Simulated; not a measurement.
# Layer-resolved density of states of N/Cu(110)

The density of states of N/Cu(110), projected onto the atoms of each layer (PBE, 6 × 6 k-points in the plane). Symbols along the top name the layers, the dashed line is the Fermi level. The brightest or darkest 1 % of values share one colour.

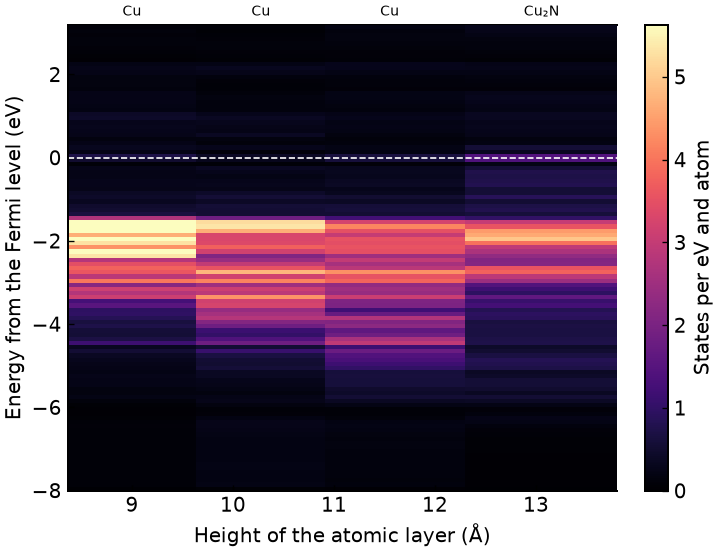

The filled Cu₂N states in this window gather around −1.9 eV: 47 % of them lie within 0.75 eV of it. Within 1 eV of the Fermi level the Cu₂N layer at 13.1 Å has the most states, 0.57 per eV and atom, and the Cu layer at 10.3 Å the fewest, 0.28. There is one N atom to 18.4 Å² of surface. N sits on the upper face alone, in hollows; whether it would rather sit elsewhere isn't told here. The lower face is bare. Only some of the empty bands were computed, so the map stops below the last of them and may lack states near its top.

Cost of the run (relaxation of atoms and DOS, PBE, Cu8N, 18 atoms, k-mesh 6×6×1, cutoff 420 eV): 9.4 min of wall time on 4 threads of Arm Neoverse V1, shared host.
